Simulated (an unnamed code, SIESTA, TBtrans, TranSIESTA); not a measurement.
# Green-function transport: Pb(111) with the stacking steps - - - -, part 2 of 4

A study of how the conductance of Pb(111) with the stacking steps - - - - changes with the level of theory. The current runs along the third cell vector; the first and last atoms are layers of the leads.

SIESTA 5.4.2, TranSIESTA 5.4.2, TBtrans 5.4.2 and the unnamed code; PBE, numerical atomic orbitals (DZP), PseudoDojo norm-conserving files converted to PSML; other levels are named step by step (the session's first sound run).

So far. Step 2 (The electrode): SIESTA lists orbital radii in bohr. The longest on the lead's atoms, 7.64 bohr, is 4.04 Å, so two such orbitals overlap up to 8.09 Å; the nearest atoms of layers two apart are 11.80 Å apart. The projectors of the pseudopotentials let the Hamiltonian reach a little farther than the overlap. Step 3 (The junction at zero bias, case PBE, DZP): The open region is not held to a fixed charge; it ends 5.8e-5 electron over neutrality, which is small.

## Step 4: Transmission at zero bias, case PBE, DZP

This step: PBE, numerical atomic orbitals (DZP), PseudoDojo norm-conserving files converted to PSML; open system by non-equilibrium Green functions (TBtrans 5.4.2).

T(E) comes from the Green function of the saved Hamiltonian with both leads attached, energy by energy.

The input, TBT.fdf:

```
TS.Voltage 0 eV
%block TBT.k
  14 0 0 0.0
  0 14 0 0.0
  0 0 1 0.0
%endblock TBT.k
%block TBT.Contour.line
  from -1.02 eV to 1.02 eV
  delta 0.04 eV
  method mid-rule
%endblock TBT.Contour.line
TBT.T.Bulk true
TBT.DOS.Gf true
TBT.T.Eig 0
TBT.Elecs.Eta 0.0001 eV
%include DEV.fdf
```

Launch:

```
> OMP_NUM_THREADS=1 mpirun -n 4 tbtrans TBT.fdf > dzp.tbt0.out
```

Numbers of over 12 decimals in the logs are rounded to 6 here.

What it wrote:

```text
[set-up: chosen lines alone; mixer, timer, moment and ruler lines and repeats of a warning are left out throughout]
                           *  WELCOME TO TBtrans  *
reinit: Reading from file TBT.fdf
reinit: System Label: DEV
tbt: Number of transport k-points = 100
tbt: Electronic temperature (reference)             =  300.0000 K
tbt: No applied bias
tbt:           >> Electrodes <<
tbt: >> Left
tbt:   Chemical shift                               =    0.000000 eV
tbt:   Electronic temperature                       =  300.000000 K
tbt:   Electrode self-energy imaginary Eta          =  0.1000E-03 eV
tbt: >> Right
tbt:   Chemical shift                               =    0.000000 eV
tbt:   Electronic temperature                       =  300.000000 K
tbt:   Electrode self-energy imaginary Eta          =  0.1000E-03 eV
ts:              >> TBtrans contour <<
 Left principal cell is perfect!
 Right principal cell is perfect!
Region (11): [A]-device
  [ 4 -- 14 ]
  [ 1 -- 3 ]
  [ 4 -- 5 ]
  [ 15 -- 17 ]
  [ 13 -- 14 ]
Region (6): [TRI] device region
tbt: Estimated file size of DEV.TBT.nc: 6.019 MB
[...]
Currents (ensure entire Fermi function window):
Left -> Right, V [V] / I [A]:  0.00000     V /  0.00000     A
Left -> Right, V [V] / P [W]:  0.00000     V /  0.00000     W
```

Hardware: 4 MPI ranks of Arm Neoverse V2, shared host.

Numbers from this step:

```
transmission at the Fermi level : 1.060
open channels of the lead       : 1.229
conductance                     : 1.065 G₀
conductance per area            : 7.53e14 S/m²
```

One spin. Table of transmission by energy, zero at the Fermi level:

| energy (eV) | transmission |
| --- | --- |
| -1.000 | 0.940 |
| -0.880 | 0.957 |
| -0.760 | 0.967 |
| -0.640 | 1.14 |
| -0.560 | 1.14 |
| -0.520 | 1.12 |
| -0.400 | 1.02 |
| -0.280 | 0.935 |
| -0.160 | 0.977 |
| -0.040 | 1.05 |
| 0.000 | 1.06 |
| 0.040 | 1.09 |
| 0.160 | 1.08 |
| 0.280 | 1.12 |
| 0.400 | 1.20 |
| 0.480 | 1.24 |
| 0.520 | 1.24 |
| 0.640 | 1.16 |
| 0.760 | 1.08 |
| 0.880 | 1.24 |
| 1.000 | 1.28 |

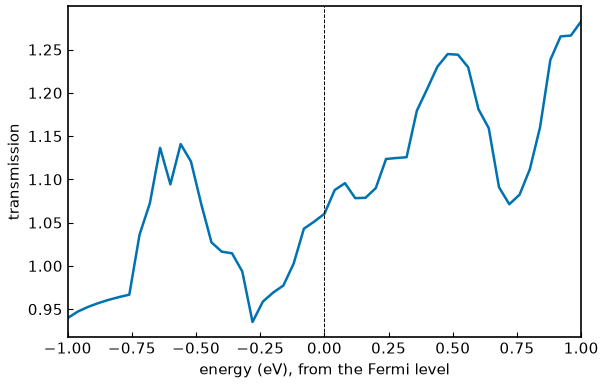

Transmission, plotted against energy.

At the mean Fermi level; k in fractions of b1, b2. Transmission by k, the first 40 of 100 rows:

| k1 | k2 | weight | t |
| --- | --- | --- | --- |
| -0.4286 | -4.38e-18 | 0.0102 | 0.9999 |
| -0.3571 | 3.06e-17 | 0.0102 | 1.915 |
| -0.2857 | -3.45e-18 | 0.0102 | 1.977 |
| -0.2143 | -2.19e-18 | 0.0102 | 0.9937 |
| -0.1429 | -1.73e-18 | 0.0102 | 0.9999 |
| -0.07143 | -8.63e-19 | 0.0102 | 0.9999 |
| 0 | 0 | 0.005102 | 0.9999 |
| 0.5 | -2.40e-18 | 0.005102 | 1.36e-10 |
| -0.4286 | 0.07143 | 0.0102 | 0.9571 |
| -0.3571 | 0.07143 | 0.0102 | 0.9991 |
| -0.2857 | 0.07143 | 0.0102 | 1.976 |
| -0.2143 | 0.07143 | 0.0102 | 0.9985 |
| -0.1429 | 0.07143 | 0.0102 | 0.9997 |
| -0.07143 | 0.07143 | 0.0102 | 0.9999 |
| 0 | 0.07143 | 0.0102 | 0.9999 |
| 0.07143 | 0.07143 | 0.0102 | 0.9999 |
| 0.1429 | 0.07143 | 0.0102 | 0.9999 |
| 0.2143 | 0.07143 | 0.0102 | 0.9997 |
| 0.2857 | 0.07143 | 0.0102 | 0.9972 |
| 0.3571 | 0.07143 | 0.0102 | 1.976 |
| 0.4286 | 0.07143 | 0.0102 | 0.9991 |
| 0.5 | 0.07143 | 0.0102 | 0.9571 |
| -0.4286 | 0.1429 | 0.0102 | 3.52e-9 |
| -0.3571 | 0.1429 | 0.0102 | 0.9997 |
| -0.2857 | 0.1429 | 0.0102 | 0.9999 |
| -0.2143 | 0.1429 | 0.0102 | 1.828 |
| -0.1429 | 0.1429 | 0.0102 | 0.9874 |
| -0.07143 | 0.1429 | 0.0102 | 0.9997 |
| 0 | 0.1429 | 0.0102 | 0.9999 |
| 0.07143 | 0.1429 | 0.0102 | 0.9999 |
| 0.1429 | 0.1429 | 0.0102 | 0.9999 |
| 0.2143 | 0.1429 | 0.0102 | 0.9997 |
| 0.2857 | 0.1429 | 0.0102 | 0.9874 |
| 0.3571 | 0.1429 | 0.0102 | 1.828 |
| 0.4286 | 0.1429 | 0.0102 | 0.9999 |
| 0.5 | 0.1429 | 0.0102 | 0.9997 |
| -0.4286 | 0.2143 | 0.0102 | 0.8369 |
| -0.3571 | 0.2143 | 0.0102 | 0.8369 |
| -0.2857 | 0.2143 | 0.0102 | 0.08245 |
| -0.2143 | 0.2143 | 0.0102 | 0.5999 |

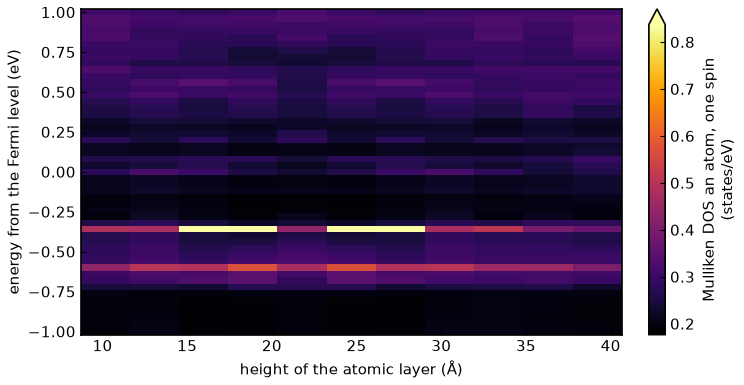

Mulliken DOS an atom, one spin over height of the atomic layer and energy from the Fermi level.

One spin. Table of open channels of the lead by energy, zero at the Fermi level:

| energy (eV) | open channels of the lead |
| --- | --- |
| -1.000 | 1.05 |
| -0.920 | 1.05 |
| -0.800 | 1.05 |
| -0.720 | 1.14 |
| -0.600 | 1.23 |
| -0.520 | 1.29 |
| -0.400 | 1.26 |
| -0.320 | 1.26 |
| -0.200 | 1.17 |
| -0.120 | 1.23 |
| 0.000 | 1.23 |
| 0.120 | 1.26 |
| 0.200 | 1.26 |
| 0.320 | 1.26 |
| 0.400 | 1.35 |
| 0.480 | 1.44 |
| 0.600 | 1.38 |
| 0.720 | 1.32 |
| 0.800 | 1.41 |
| 0.880 | 1.47 |
| 1.000 | 1.54 |

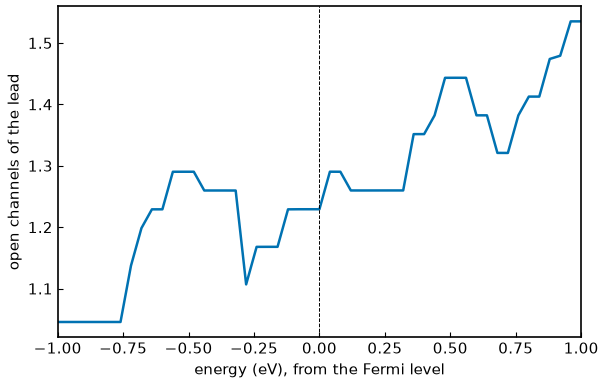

Open channels of the lead, plotted against energy.

The density of states, device has structure finer than the step of the table below, so its rows give means over 0.2 eV, whole bins alone (the curve runs from -1 to 1 eV). Peaks (eV: height): -0.60: 5.34, -0.36: 6.90, 0.00: 3.04, 0.96: 3.54.

One spin; device region. Table of density of states, device by energy, zero at the Fermi level; means over each step:

| energy (eV) | density of states, device (states/eV) |
| --- | --- |
| -0.8 | 2.25 |
| -0.6 | 3.74 |
| -0.4 | 3.70 |
| -0.2 | 2.23 |
| 0.0 | 2.63 |
| 0.2 | 2.53 |
| 0.4 | 2.91 |
| 0.6 | 3.19 |
| 0.8 | 3.16 |

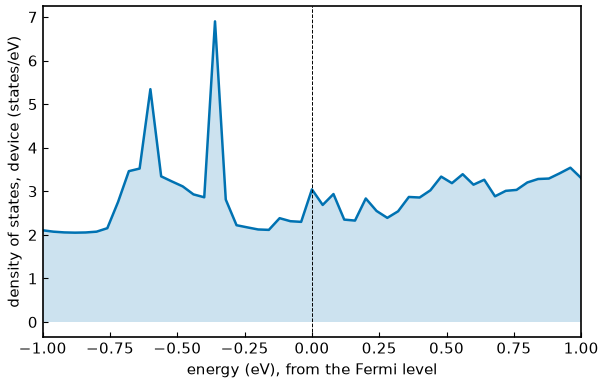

Density of states, device, plotted against energy.

The conductance is 1.06 G0. By hand: With G0 = 2e²/h = 77.48 µS, G = 1.06 × 77.48 µS = 82.5 µS, a resistance of 12.1 kΩ a cell. Per area that is a resistance of 0.00133 Ω µm², or 0.195 fΩ m² once the contact resistance of the lead's 1.248 channels (thermal mean) is taken off.

## Step 5: The same cell by plane waves

This step: PBE, plane waves with PAW; transmission by layers (unnamed code).

Plane waves have no basis tied to the atoms, so this run checks the orbital bases from outside. It uses PAW potentials and a periodic cell whose end atoms stand for the leads. Level: PBE, plane waves with PAW; transmission by layers.

The input, input.yaml:

```yaml
crystal:
  lattice:
    - [3.5567471094, 0.0, 0.0]
    - [1.7783735547, 3.0802333515, 0.0]
    - [0.0, 0.0, 49.3692215184]
  atoms:
    - { symbol: Pb, position: [0.0, 0.0, 0.0294117647] }
    - { symbol: Pb, position: [0.333333333, 0.333333333, 0.0882352941] }
    - { symbol: Pb, position: [0.666666667, 0.666666667, 0.1470588235] }
    - { symbol: Pb, position: [0.0, 0.0, 0.2058823529] }
    - { symbol: Pb, position: [0.333333333, 0.333333333, 0.2647058824] }
    - { symbol: Pb, position: [0.666666667, 0.666666667, 0.3235294118] }
    - { symbol: Pb, position: [0.333333333, 0.333333333, 0.3823529412] }
    - { symbol: Pb, position: [0.0, 0.0, 0.4411764706] }
    - { symbol: Pb, position: [0.666666667, 0.666666667, 0.5] }
    - { symbol: Pb, position: [0.333333333, 0.333333333, 0.5588235294] }
    - { symbol: Pb, position: [0.666666667, 0.666666667, 0.6176470588] }
    - { symbol: Pb, position: [0.0, 0.0, 0.6764705882] }
    - { symbol: Pb, position: [0.333333333, 0.333333333, 0.7352941176] }
    - { symbol: Pb, position: [0.666666667, 0.666666667, 0.7941176471] }
    - { symbol: Pb, position: [0.0, 0.0, 0.8529411765] }
    - { symbol: Pb, position: [0.333333333, 0.333333333, 0.9117647059] }
    - { symbol: Pb, position: [0.666666667, 0.666666667, 0.9705882353] }
kpoints:
  mp_grid: { grid: [8, 8, 1] }
hamiltonian:
  xc: pbe
scf:
  occupations: { method: fermi_dirac, width: 0.05 }
output:
  transmission: { leads: [[0, 3]], e_range: [-1.0, 1.0], de: 0.04, kmesh: [14, 14] }
  write_potential: true
  write_density: true
  volumetric_format: npy
```

Launch:

```
> dft run input.yaml --threads 4 --pin off --max-ram 7168MiB --backend cpu --events-out ev --progress --plain --runs-dir out
```

What it wrote:

```text
Engine: dft, aarch64-unknown-linux-gnu
Pseudopotentials: kind: paw
Pseudopotential: Pb, paw, valence charge 14, recommended cutoff 420 eV (normal), Pb.paw
Functional definition: PBE
  parameter kappa = 0.804
  parameter beta = 0.066725
  exchange = pbe_x(kappa = kappa, mu = beta*pi^2/3)
  correlation = pbe_c(beta = beta)
Crystal: 17 atoms, lattice volume = 540.870 Å³
Basis set: ecut = 420 eV, 10419 PW (Γ)
Bands: 143, of which v1, the nominal top of the filled ones, is band 119 counted from 1 (118 counted from 0)
Symmetry: 12 space group operations
Space group: P-3m1 (ITA 164), of the structure as read, at distance tolerance 8.1e-5 Å
k-points: 10 of 64
Non-local potential: Pb, projectors of the file, l = 0: 2, l = 1: 2, l = 2: 2, l = 3: 2
PAW form: soft (Blöchl's): semilocal exchange-correlation on the pseudo side does not see the compensation charge
PAW one-centre angular grid: Pb, 590 points (default); XC on 64 Gauss nodes
Initial density: superposition of atomic densities (neutral atoms: chi_scale 0, normalization atom), corrected by the library's trained network
Initial wavefunctions: pseudopotential atomic-orbital guess
Functional: x = pbe(κ = 0.804, μ = 0.219515), c = pbe(β = 0.066725)
SCF iter   1: F=—  HF=-202409.171933 eV  |F-HF|=—  |Δ(HF+E_count)|=         —  Δρ=6.34e-4  dr2=1.19e-2  ethr=1.77e-3  ⟨swp⟩=7.4  Hψ=6331  notcnv=0  defer=14
preconditioner: auto → Kerker (q_TF=auto, 2.379 Å⁻¹)  [metal: Δε(μ)=0.050 eV  Ē_g=15.918 eV  σ=0.050 eV  W_gap=0.23  n_scr=150 (ndim 8)  ℏωp=24.6 eV  f_vac=0.000  D(μ)=7.68/eV (n_scr^D=24)]
SCF iter   2: F=—  HF=-202409.176595 eV  |F-HF|=—  |Δ(HF+E_count)|=   4.66e-3  Δρ=4.35e-4  dr2=6.88e-3  ethr=5.00e-6  ⟨swp⟩=2.3  Hψ=2682  notcnv=0  defer=30
SCF iter   3: F=—  HF=-202409.176832 eV  |F-HF|=—  |Δ(HF+E_count)|=   2.37e-4  Δρ=1.17e-4  dr2=3.71e-4  ethr=2.89e-6  ⟨swp⟩=1.4  Hψ=1337  notcnv=0  defer=30
SCF iter   4: F=—  HF=-202409.176822 eV  |F-HF|=—  |Δ(HF+E_count)|=   9.71e-6  Δρ=6.39e-5  dr2=1.20e-4  ethr=1.56e-7  ⟨swp⟩=1.4  Hψ=1449  notcnv=0  defer=30
SCF iter   5: F=—  HF=-202409.176821 eV  |F-HF|=—  |Δ(HF+E_count)|=   9.02e-7  Δρ=9.92e-6  dr2=3.49e-6  ethr=5.06e-8  ⟨swp⟩=1.4  Hψ=1327  notcnv=0  defer=30
SCF iter   6: F=—  HF=-202409.176924 eV  |F-HF|=—  |Δ(HF+E_count)|=   1.03e-4  Δρ=6.76e-6  dr2=1.25e-6  ethr=1.46e-9  ⟨swp⟩=2.0  Hψ=1592  notcnv=0  defer=30
SCF iter   7: F=—  HF=-202409.176924 eV  |F-HF|=—  |Δ(HF+E_count)|=   1.66e-8  Δρ=1.51e-6  dr2=1.05e-7  ethr=5.26e-10  ⟨swp⟩=1.0  Hψ=1323  notcnv=0  defer=30
SCF iter   8: F=-202409.176924 eV  HF=-202409.176924 eV  |F-HF|=6.00e-9  |Δ(HF+E_count)|=   2.33e-9  Δρ=6.90e-7  dr2=9.37e-9  ethr=4.20e-11  ⟨swp⟩=8.9  Hψ=5075  notcnv=0
SCF 1 converged in 8 iterations: F = -202409.176924 eV  dr2 = 9.37e-9
  greatest PAW one-centre occupation: 0.978 electrons in one spin orbital (limit 2), on the Pb atom at site 7 (counted from 0), in its partial waves of l = 2
transmission: 151 of 1488 steps passed
transmission: 299 of 1488 steps passed
[...]
transmission: 1488 of 1488 steps passed
SCF converged after 8 iterations
Free energy (F): -202409.176924 eV
Harris-Foulkes:  -202409.176924 eV  (|F-HF|=6.00e-9)
Internal energy: -202409.113520 eV  (E = F + TS)
E sigma→0 (E₀):  -202409.145222 eV
Entropy (-TS):   -0.063404 eV (-3.730 meV/atom)
Fermi energy:    10.265444 eV
--- Per-component energies (eV) ---
  E_band       = -781.661211
  E_kinetic    = 4902.772793
  E_local      = -17797.882684  (includes V_loc(G=0)·N_el)
  E_nonlocal   = 5941.808634
  E_hartree    = 7053.230810
  E_xc         = -3750.107236
  E_vxc        = -2248.002688  (∫ρ·V_xc dr)
  E_paw        = -176892.245636  (= ΣΔE_a)
  E_vpaw       = -5686.825091  (= ΣTr[D̂ρ^β])
  E_aug_tail   = 0.000817  (compensation charges beyond the density's cutoff)
  E_ewald      = -21866.691018
  E_smearing   = -0.063404  (= −TS)
  E_closure    = -0.000000  (closes the sum)
  Σ components = -202409.176924   (vs F -202409.176924, Δ=0.00e0)
--- Band table (eV; the first three rows and the last of 10) ---
  k-point 0: bands = [... 115 lower, 14.8602, 15.5932, 15.5932, 15.5989, 15.5989, 15.6889, 15.6889, 15.6896, ... 20 higher]
  k-point 1: bands = [... 115 lower, 13.2915, 13.4145, 13.4292, 13.6710, 13.6856, 13.9337, 13.9997, 14.1836, ... 20 higher]
  k-point 2: bands = [... 115 lower, 10.5721, 10.8918, 11.0215, 11.0418, 11.4403, 11.5476, 11.6743, 11.9495, ... 20 higher]
  k-point 9: bands = [... 115 lower, 8.3685, 8.4278, 8.5914, 8.5924, 9.1538, 9.3017, 9.3338, 9.4023, ... 20 higher]
--- Transmission ---
  basis      : 91 plane waves across, 62 finite elements along
  points     : 24, standing for a mesh of 14 x 14
  energies   : 51 from -1.000000 to 1.000000 eV about the Fermi level, 0.040000 eV apart; the leads are filled to 0.000000 eV, and channels, transmission and decay are at 0.000000 eV
  crystal 0  : Pb3, at the sites [0, 3], period 8.7122 Å, over 40.66 Å; its Hamiltonian steps by up to 19.2 meV
    offset         : up to 0.0000 Å between an atom of the period and one for which it stands
    channels       : 1.229592e0 a spin
    conductance    : none, the energies end too early or step too widely for 300 K: set another output.transmission.e_range or a lower de, or, where they end at an eighth of basis.ecutwfc, a higher one
    slowest decay  : 0.0852 /Å at (-0.4286, 0.1429)
  junction   : crystal 0 to crystal 0, -2.90 to 37.75 Å
    transmission   : 1.051716e0 a spin
    conductance    : none, the energies end too early or step too widely for 300 K: set another output.transmission.e_range or a lower de, or, where they end at an eighth of basis.ecutwfc, a higher one
```

The job ended after 73 s (4 threads; peak memory 1.9 GiB).

Numbers from this step:

* free energy: -202409.1769 eV
* transmission at the Fermi level: 1.052

One spin. Table of transmission by energy, zero at the Fermi level:

| energy (eV) | transmission |
| --- | --- |
| -1.000 | 0.926 |
| -0.920 | 0.948 |
| -0.800 | 0.963 |
| -0.720 | 0.968 |
| -0.600 | 1.12 |
| -0.520 | 1.13 |
| -0.400 | 1.02 |
| -0.320 | 1.00 |
| -0.200 | 0.961 |
| -0.120 | 0.979 |
| 0.000 | 1.05 |
| 0.120 | 1.10 |
| 0.200 | 1.09 |
| 0.320 | 1.14 |
| 0.400 | 1.19 |
| 0.480 | 1.22 |
| 0.520 | 1.23 |
| 0.600 | 1.18 |
| 0.720 | 1.07 |
| 0.800 | 1.10 |
| 0.880 | 1.22 |
| 1.000 | 1.28 |

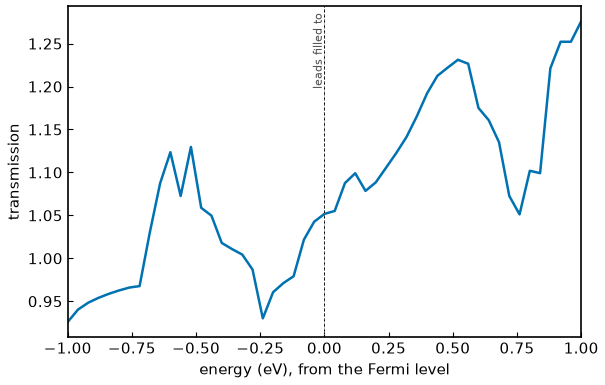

Transmission against energy.

One spin. Open channels of the lead against energy, zero at the Fermi level:

| energy (eV) | open channels of the lead |
| --- | --- |
| -1.000 | 1.05 |
| -0.880 | 1.05 |
| -0.760 | 1.05 |
| -0.640 | 1.20 |
| -0.520 | 1.29 |
| -0.400 | 1.26 |
| -0.280 | 1.26 |
| -0.160 | 1.17 |
| -0.040 | 1.23 |
| 0.000 | 1.23 |
| 0.040 | 1.23 |
| 0.160 | 1.26 |
| 0.280 | 1.26 |
| 0.400 | 1.35 |
| 0.520 | 1.44 |
| 0.640 | 1.38 |
| 0.760 | 1.35 |
| 0.880 | 1.47 |
| 1.000 | 1.54 |

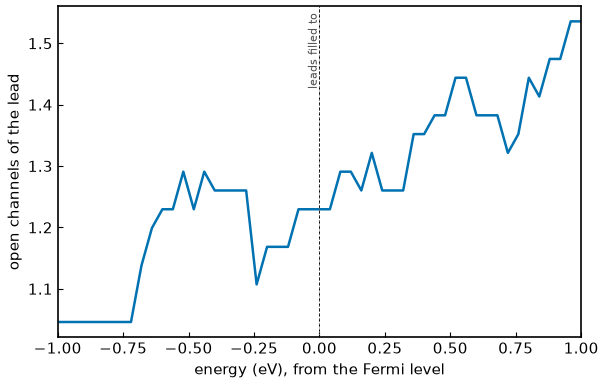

Open channels of the lead, plotted against energy.

The transmission at the Fermi level is 1.05.

The transmission at the Fermi level comes to 1.05.

[end of part 2 of 4]

[Logs are printed without paths, hosts, clocks, repeated set-up lines and the standing remarks that a program may print on its own settings, such as how far it seeks lower states.]

[Hosts, paths, dates, database ids (printed as entryN), source tags and the programs' standing remarks are cut or masked in the printed files.]

[The hand estimate by Mott's formula is printed only where it lies within 25 % of the full integral.]
